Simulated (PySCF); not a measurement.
CH4Si2: geometry relaxation (part 1 of 2)

- system: CH4Si2
- method: RKS PBE-D4/def2-SVP, density fitting (PySCF 2.14.0)

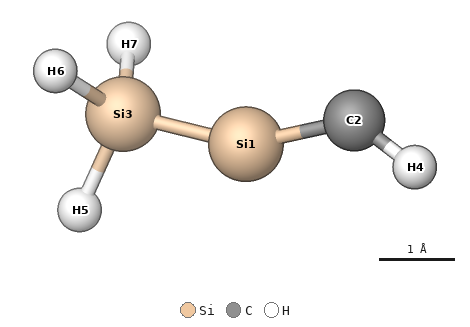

**Figure 1.** The starting structure (ball-and-stick view, seen at a tilt; atoms are numbered from 1 in the order of the input).

Input file:
```python
import json, numpy as np
from pyscf import gto, scf, dft, mp, cc
EV, BOHR = 27.211386245988, 0.529177210903
mol = gto.M(atom="""
Si -0.507663 -0.325497 -0.250102
C -1.617958 -1.515593 -0.076405
Si 0.913189 0.710124 0.238836
H -2.406571 -1.849243 -0.701199
H 1.150847 1.652813 -0.889298
H 0.640847 1.503552 1.467267
H 2.148127 -0.090591 0.453766
""", basis="def2-svp", charge=0, spin=0, max_memory=4335, verbose=0)
def mean_field(mol, dm=None):
    mf = dft.RKS(mol, xc="pbe").density_fit()
    mf.conv_tol = 1e-9; mf.grids.level = 4
    mf.kernel(dm0=dm)
    if not mf.converged: mf = mf.newton().run(mf.mo_coeff, mf.mo_occ)
    assert mf.converged
    return mf
def d4(mol):
    from pyscf.dispersion.dftd4 import DFTD4Dispersion
    real = gto.M(atom=[(mol.atom_pure_symbol(i), mol.atom_coord(i)) for i in range(7)], unit='B', charge=mol.charge, spin=None, basis='def2-svp', verbose=0)
    r = DFTD4Dispersion(real, xc="pbe", atm=True).get_dispersion(grad=True); return r["energy"], r["gradient"]
def energy_and_gradient(mol, dm=None):
    mf = mean_field(mol, dm); e, g = d4(mol)
    return mf, (mf.e_tot + e) * EV, (mf.nuc_grad_method().kernel()[:7] + g) * EV / BOHR
out = {}
# rational-function steps on a BFGS-updated Hessian; the first Hessian (eV/A^2) comes from GFN2-xTB
H = np.load("h0.npy"); x = mol.atom_coords(unit="A").ravel(); dm = old = None; trust = 0.2; steps = []
for it in range(90):
    mol.set_geom_(x.reshape(-1, 3), unit="A"); mf, e, g = energy_and_gradient(mol, dm); g = g.ravel(); dm = mf.make_rdm1()
    print(f"relax step {it + 1}: E = {e:.6f} eV, largest force component {abs(g).max():.4f} eV/A", flush=True); steps.append([e, x.reshape(-1, 3).tolist(), (-g).reshape(-1, 3).tolist()])
    if abs(g).max() < 0.03: out['converged'] = True; break
    if old is not None:
        s, z = x - old[0], g - old[1]
        if s @ z > 1e-8: H = H + np.outer(z, z) / (s @ z) - np.outer(H @ s, H @ s) / (s @ H @ s)
        trust = max(0.03, trust / 2) if e > old[2] + 1e-4 else min(0.35, trust * 1.3)
    w, V = np.linalg.eigh(H); w = np.maximum(abs(w), 0.08); f = V.T @ g; M = np.diag(np.append(w, 0.0)); M[-1, :-1] = M[:-1, -1] = f
    dx = V @ (-f / (w - np.linalg.eigvalsh(M)[0])); big = np.linalg.norm(dx.reshape(-1, 3), axis=1).max(); dx *= min(1, trust / big)
    old = (x, g, e); x = x + dx
out.update(energy=e, forces=steps[-1][2], positions=steps[-1][1], steps=steps)
out['s2'] = mf.spin_square()[0]; out['nelec'] = mol.nelec
print(f"Total energy {out['energy']:.6f} eV, <S^2> {out['s2']:.4f}")
json.dump(out, open("out.json", "w"), default=float)
```

Launched with:
```bash
OMP_NUM_THREADS=2 python run.py
```

What the program printed:
```
relax step 1: E = -16835.423520 eV, largest force component 10.3232 eV/A
relax step 2: E = -16836.051614 eV, largest force component 9.5755 eV/A
relax step 3: E = -16837.140899 eV, largest force component 5.3810 eV/A
relax step 4: E = -16837.927808 eV, largest force component 1.4372 eV/A
relax step 5: E = -16838.100905 eV, largest force component 0.5044 eV/A
relax step 6: E = -16838.080503 eV, largest force component 1.1597 eV/A
relax step 7: E = -16838.170764 eV, largest force component 0.1883 eV/A
relax step 8: E = -16838.173610 eV, largest force component 0.2497 eV/A
relax step 9: E = -16838.182697 eV, largest force component 0.2479 eV/A
relax step 10: E = -16838.194422 eV, largest force component 0.2459 eV/A
relax step 11: E = -16838.213150 eV, largest force component 0.3302 eV/A
relax step 12: E = -16838.227075 eV, largest force component 0.5449 eV/A
relax step 13: E = -16838.235239 eV, largest force component 0.3284 eV/A
relax step 14: E = -16838.225548 eV, largest force component 0.8800 eV/A
relax step 15: E = -16838.239542 eV, largest force component 1.2290 eV/A
relax step 16: E = -16838.242435 eV, largest force component 0.6673 eV/A
relax step 17: E = -16838.264528 eV, largest force component 0.1617 eV/A
relax step 18: E = -16838.269530 eV, largest force component 0.5107 eV/A
relax step 19: E = -16838.275856 eV, largest force component 0.2997 eV/A
relax step 20: E = -16838.284855 eV, largest force component 0.0762 eV/A
relax step 21: E = -16838.289567 eV, largest force component 0.0501 eV/A
relax step 22: E = -16838.291143 eV, largest force component 0.1496 eV/A
relax step 23: E = -16838.293511 eV, largest force component 0.1391 eV/A
relax step 24: E = -16838.298733 eV, largest force component 0.3788 eV/A
relax step 25: E = -16838.311761 eV, largest force component 0.4486 eV/A
relax step 26: E = -16838.352605 eV, largest force component 0.6759 eV/A
relax step 27: E = -16838.476097 eV, largest force component 1.1035 eV/A
relax step 28: E = -16838.752596 eV, largest force component 0.8521 eV/A
relax step 29: E = -16838.867920 eV, largest force component 2.4980 eV/A
relax step 30: E = -16839.353426 eV, largest force component 1.6485 eV/A
relax step 31: E = -16838.454518 eV, largest force component 9.1368 eV/A
relax step 32: E = -16839.434495 eV, largest force component 2.5036 eV/A
relax step 33: E = -16839.193026 eV, largest force component 3.3443 eV/A
relax step 34: E = -16839.571632 eV, largest force component 1.5093 eV/A
relax step 35: E = -16839.595791 eV, largest force component 0.8786 eV/A
relax step 36: E = -16839.666820 eV, largest force component 0.7028 eV/A
relax step 37: E = -16839.659770 eV, largest force component 1.5721 eV/A
relax step 38: E = -16839.712648 eV, largest force component 1.4189 eV/A
relax step 39: E = -16839.745588 eV, largest force component 0.8191 eV/A
relax step 40: E = -16839.797706 eV, largest force component 0.6777 eV/A
relax step 41: E = -16839.858937 eV, largest force component 0.5022 eV/A
relax step 42: E = -16839.848029 eV, largest force component 0.8580 eV/A
relax step 43: E = -16839.901380 eV, largest force component 0.4138 eV/A
relax step 44: E = -16839.907555 eV, largest force component 0.2011 eV/A
relax step 45: E = -16839.913841 eV, largest force component 0.1345 eV/A
relax step 46: E = -16839.915623 eV, largest force component 0.1111 eV/A
relax step 47: E = -16839.916164 eV, largest force component 0.1144 eV/A
relax step 48: E = -16839.916597 eV, largest force component 0.0334 eV/A
relax step 49: E = -16839.916703 eV, largest force component 0.0221 eV/A
```

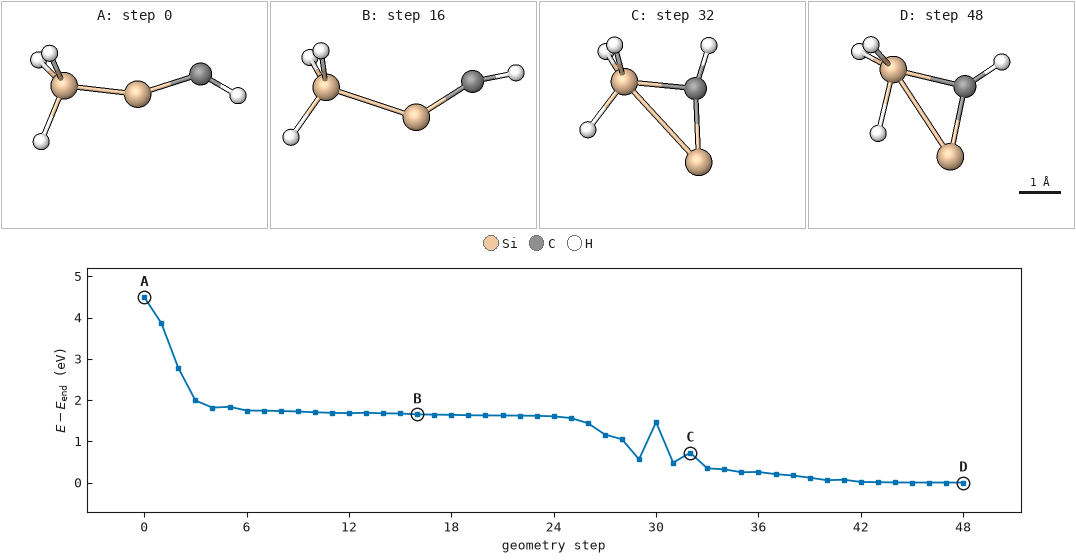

**Figure 2.** Frames of the relaxation (ball-and-stick view, seen on its broad side) above the curves, on which the letters mark them (the first geometry is step 0 here and step 1 in the log).

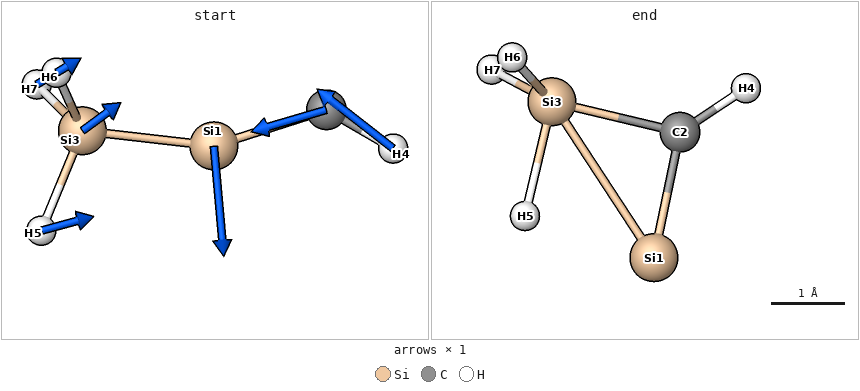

**Figure 3.** Before (left) and after (right) the relaxation, at one scale (ball-and-stick view, seen on its broad side). The blue arrows give the displacements, at true length. The energy falls by 4.493 eV in 48 geometry steps. The largest force component goes from 10 to 0.022 eV/Å. Si1 moves most after the best rigid fit: 1.54 Å. Largest moves by element: Si 1.54 Å, H 1.35 Å, C 1.10 Å. Distances before and after: C2–Si3 3.385 → 1.813 Å, Si1–Si3 1.825 → 2.554 Å, Si1–C2 1.637 → 1.764 Å, Si3–H5 1.489 → 1.617 Å. New bonds form: C2–Si3 (3.39 → 1.81 Å). Among the angles that change: C2–Si1–Si3 155.8° → 45.2°, Si1–Si3–H5 106.3° → 46.7°, Si1–Si3–H6 112.4° → 122.8°. (Atoms are counted from 1 in the order of the input.)

```
Total energy -16839.916703 eV, <S^2> 0.0000
```

Trajectory as extended XYZ (Å, eV, eV/Å), 49 frames, from step=1 to step=49:
```
7
Properties=species:S:1:pos:R:3:forces:R:3 step=1 energy=-16835.42352
Si   -0.5077   -0.3255   -0.2501  -10.1250  -7.3252  -3.5652
C    -1.6180   -1.5156   -0.0764    0.5175   0.4585   0.0631
Si    0.9132    0.7101    0.2388   10.3232   7.4117   3.7249
H    -2.4066   -1.8492   -0.7012   -1.3703  -1.0643  -0.3794
H     1.1508    1.6528   -0.8893    0.1335   0.2800  -0.2383
H     0.6408    1.5036    1.4673    0.0552   0.3359   0.3338
H     2.1481   -0.0906    0.4538    0.4658  -0.0964   0.0610
7
Properties=species:S:1:pos:R:3:forces:R:3 step=2 energy=-16836.05161
Si   -0.4867   -0.3301   -0.2134   -9.5755  -6.9863  -3.2823
C    -1.6766   -1.4656   -0.2335   -0.1489   0.1491  -0.4140
Si    0.9597    0.7082    0.3081    8.9873   6.7197   2.8311
H    -2.5404   -1.9955   -0.6752    0.3033   0.0482   0.3478
H     1.1231    1.6317   -0.8964    0.1363  -0.0165   0.2245
H     0.6969    1.5847    1.4951    0.0911   0.0998   0.1826
H     2.2447   -0.0475    0.4581    0.2062  -0.0143   0.1100
7
Properties=species:S:1:pos:R:3:forces:R:3 step=3 energy=-16837.14090
Si   -0.5584   -0.3219   -0.3277   -5.0054  -3.4334  -2.0365
C    -1.7143   -1.4679   -0.2715   -2.0820  -1.4987  -0.8012
Si    0.9881    0.7773    0.2441    5.3810   3.5812   2.3730
H    -2.6280   -2.1310   -0.6086    1.8966   1.3105   0.8129
H     1.3257    1.7824   -0.8344   -0.0191  -0.0707   0.0841
H     0.6839    1.5384    1.5389    0.0904  -0.1322  -0.3361
H     2.2235   -0.0919    0.5018   -0.2618   0.2432  -0.0959
7
Properties=species:S:1:pos:R:3:forces:R:3 step=4 energy=-16837.92781
Si   -0.6659   -0.4025   -0.3601   -0.8773  -0.6354  -0.2996
C    -1.8223   -1.5740   -0.3026    1.3899   0.9307   0.6004
Si    1.0710    0.7405    0.4168    1.1463   1.4372  -0.5573
H    -2.6464   -1.9847   -0.8128   -1.4360  -0.9374  -0.6341
H     1.2542    1.7035   -0.8156   -0.0209  -0.5157   0.7704
H     0.7646    1.6440    1.5953    0.0638  -0.3157  -0.0507
H     2.3654   -0.0412    0.5220   -0.2659   0.0361   0.1714
7
Properties=species:S:1:pos:R:3:forces:R:3 step=5 energy=-16838.10090
Si   -0.7096   -0.3433   -0.5116   -0.3028  -0.1047  -0.2821
C    -1.7946   -1.5687   -0.2799    0.3162   0.5015  -0.1984
Si    1.0867    0.8247    0.2985    0.5044   0.1650   0.4811
H    -2.6686   -2.0104   -0.7540   -0.3297  -0.4437   0.1256
H     1.5295    1.8868   -0.7011   -0.1821  -0.3115   0.2117
H     0.6736    1.4570    1.6134    0.0716   0.0179  -0.2226
H     2.2037   -0.1605    0.5790   -0.0777   0.1754  -0.1153
7
Properties=species:S:1:pos:R:3:forces:R:3 step=6 energy=-16838.08050
Si   -0.6921   -0.3453   -0.4757   -0.1229  -0.0050  -0.1660
C    -1.8614   -1.4957   -0.4098   -0.9586  -0.6701  -0.3289
Si    1.1379    0.8284    0.3554   -0.5994  -0.8389   0.4043
H    -2.7600   -2.1082   -0.7535    1.1597   0.7703   0.4651
H     1.4500    1.7705   -0.6864    0.3130   0.8187  -0.8519
H     0.7789    1.5174    1.6049   -0.1995   0.2925   0.4533
H     2.2668   -0.0824    0.6095    0.4077  -0.3674   0.0246
7
Properties=species:S:1:pos:R:3:forces:R:3 step=7 energy=-16838.17076
Si   -0.7003   -0.3346   -0.4972   -0.1657  -0.0378  -0.1853
C    -1.8792   -1.4800   -0.4146    0.0847   0.0954  -0.1096
Si    1.1229    0.7988    0.3846    0.0273  -0.0090  -0.1066
H    -2.7256   -2.0435   -0.8340    0.1114   0.0285   0.1883
H     1.5281    1.8017   -0.6699   -0.0484  -0.1066   0.1081
H     0.7281    1.5065    1.6419   -0.0263   0.0449   0.0927
H     2.2461   -0.1644    0.6348    0.0173  -0.0154   0.0127
7
Properties=species:S:1:pos:R:3:forces:R:3 step=8 energy=-16838.17361
Si   -0.7012   -0.3400   -0.5081   -0.0171   0.1183  -0.1960
C    -1.8236   -1.5324   -0.3897   -0.2279  -0.0112  -0.1107
Si    1.1220    0.8133    0.3495   -0.1228   0.0696   0.1619
H    -2.7274   -2.0539   -0.7471    0.2497  -0.0037   0.1871
H     1.4866    1.8596   -0.6734   -0.0301  -0.0975   0.0796
H     0.7044    1.4700    1.6444    0.0669  -0.0398  -0.1227
H     2.2614   -0.1313    0.5745    0.0813  -0.0352   0.0009
7
Properties=species:S:1:pos:R:3:forces:R:3 step=9 energy=-16838.18270
Si   -0.7125   -0.3315   -0.5210    0.0548   0.1991  -0.1989
C    -1.8282   -1.5212   -0.3444   -0.2458  -0.1401  -0.1347
Si    1.1118    0.8390    0.3273   -0.0111  -0.2479   0.2038
H    -2.6927   -2.1113   -0.6945    0.2366   0.0785   0.2148
H     1.5175    1.8487   -0.7078   -0.0239  -0.0246   0.0185
H     0.7031    1.5116    1.6103    0.0311   0.0241  -0.0643
H     2.2251   -0.1463    0.5851   -0.0418   0.1114  -0.0395
7
Properties=species:S:1:pos:R:3:forces:R:3 step=10 energy=-16838.19442
Si   -0.7211   -0.3300   -0.5457    0.0826   0.1903  -0.1727
C    -1.8262   -1.5239   -0.3225   -0.2023  -0.2055  -0.1125
Si    1.1026    0.8487    0.3143   -0.1059  -0.1451   0.0781
H    -2.6617   -2.1740   -0.6394    0.2459   0.1757   0.2017
H     1.5217    1.8573   -0.7185   -0.0452  -0.0477   0.0118
H     0.6916    1.5369    1.5827   -0.0120   0.0393   0.0112
H     2.2179   -0.1179    0.5858    0.0368  -0.0070  -0.0179
7
Properties=species:S:1:pos:R:3:forces:R:3 step=11 energy=-16838.21315
Si   -0.7538   -0.3086   -0.5970   -0.1441  -0.0764  -0.0373
C    -1.7987   -1.5465   -0.2608    0.1487   0.1464  -0.0354
Si    1.0815    0.8681    0.2757    0.0156  -0.3302  -0.1970
H    -2.6318   -2.2405   -0.4591    0.1834   0.1490   0.0719
H     1.5096    1.8683   -0.7582   -0.0534  -0.0090  -0.0340
H     0.7153    1.5697    1.5333   -0.1278   0.1190   0.2340
H     2.2029   -0.1030    0.5231   -0.0221   0.0012  -0.0023
7
Properties=species:S:1:pos:R:3:forces:R:3 step=12 energy=-16838.22707
Si   -0.7545   -0.2967   -0.6599   -0.2855  -0.3299   0.0637
C    -1.7796   -1.5373   -0.2390    0.5449   0.4505  -0.0407
Si    1.0787    0.8611    0.2534   -0.2661  -0.0663   0.0940
H    -2.5745   -2.2797   -0.3717   -0.0310   0.0414  -0.0028
H     1.4968    1.8667   -0.7735    0.0169   0.0333  -0.0693
H     0.6511    1.5776    1.5071   -0.0047  -0.0494  -0.0425
H     2.2103   -0.0779    0.5392    0.0253  -0.0798  -0.0025
7
Properties=species:S:1:pos:R:3:forces:R:3 step=13 energy=-16838.23524
Si   -0.7545   -0.2624   -0.7048    0.0478   0.0686  -0.0408
C    -1.7561   -1.5140   -0.3202    0.3284   0.1815   0.2137
Si    1.0682    0.8459    0.2860   -0.1609   0.0158  -0.0507
H    -2.5580   -2.2477   -0.3902   -0.1685  -0.1075  -0.0914
H     1.5051    1.8756   -0.7243   -0.0113  -0.0546   0.0879
H     0.6270    1.5322    1.5571    0.0191  -0.0870  -0.1172
H     2.1961   -0.1128    0.5499   -0.0546  -0.0171  -0.0020
7
Properties=species:S:1:pos:R:3:forces:R:3 step=14 energy=-16838.22555
Si   -0.7802   -0.2137   -0.7895   -0.7383  -0.8800   0.1891
C    -1.6444   -1.5399   -0.2191    0.0392   0.3003  -0.0354
Si    1.0172    0.8756    0.2198    0.2210   0.0553  -0.2045
H    -2.4471   -2.3220   -0.1331    0.6417   0.6216  -0.1948
H     1.4812    1.9243   -0.7829   -0.0923  -0.2030   0.2863
H     0.5752    1.5250    1.5041    0.0290  -0.0179  -0.0590
H     2.1256   -0.1258    0.4498   -0.1005   0.1237   0.0183
7
Properties=species:S:1:pos:R:3:forces:R:3 step=15 energy=-16838.23954
Si   -0.7716   -0.2317   -0.7488   -0.5567  -0.5812   0.0706
C    -1.6743   -1.5227   -0.1956    1.0845   1.2290  -0.1830
Si    1.0254    0.8517    0.2282    0.2522   0.0867  -0.1715
H    -2.4639   -2.2445   -0.2355   -0.7080  -0.7109   0.0048
H     1.4783    1.8971   -0.7676   -0.0219  -0.1165   0.1503
H     0.6028    1.5134    1.5000   -0.0377   0.0479   0.1161
H     2.1285   -0.1437    0.4653   -0.0124   0.0454   0.0127
7
Properties=species:S:1:pos:R:3:forces:R:3 step=16 energy=-16838.24244
Si   -0.7536   -0.2358   -0.7511    0.4091   0.5284  -0.2801
C    -1.7521   -1.4471   -0.3006   -0.3809  -0.6673   0.3171
Si    1.0705    0.8249    0.2576   -0.2076  -0.0048   0.1968
H    -2.5371   -2.2168   -0.3400    0.0886   0.1890  -0.0387
H     1.5442    1.8729   -0.7014    0.0684   0.0145  -0.0438
H     0.5941    1.4915    1.5269    0.0477  -0.0714  -0.1047
H     2.1591   -0.1685    0.5553   -0.0257   0.0114  -0.0465
7
Properties=species:S:1:pos:R:3:forces:R:3 step=17 energy=-16838.26453
Si   -0.7762   -0.2108   -0.7908   -0.0934  -0.0408  -0.0859
C    -1.7132   -1.4594   -0.2445    0.1617   0.0912   0.0785
Si    1.0461    0.8306    0.2322    0.0437   0.0241  -0.0258
H    -2.5040   -2.2164   -0.2376   -0.0404  -0.0139  -0.0270
H     1.5573    1.8771   -0.7274   -0.0375  -0.0862   0.0911
H     0.5887    1.4832    1.5064    0.0030   0.0038  -0.0120
H     2.1248   -0.1818    0.5078   -0.0368   0.0222  -0.0189
7
Properties=species:S:1:pos:R:3:forces:R:3 step=18 energy=-16838.26953
Si   -0.7945   -0.1749   -0.8512   -0.4328  -0.5014   0.1324
C    -1.6629   -1.4544   -0.2142    0.3731   0.5107  -0.1531
Si    1.0221    0.8309    0.2136    0.0814   0.0172  -0.0443
H    -2.4419   -2.2235   -0.1422    0.0114  -0.0012  -0.0258
H     1.5376    1.8988   -0.7167   -0.0115  -0.0581   0.0749
H     0.5751    1.4540    1.5042   -0.0094   0.0045   0.0143
H     2.0911   -0.2000    0.4510   -0.0125   0.0283   0.0013
```

Cost: the PySCF run behind this (7 atoms in its input) took 3.1 min (wall time) on 2 threads of AMD EPYC 7B13. The host was shared, so the time is rough.
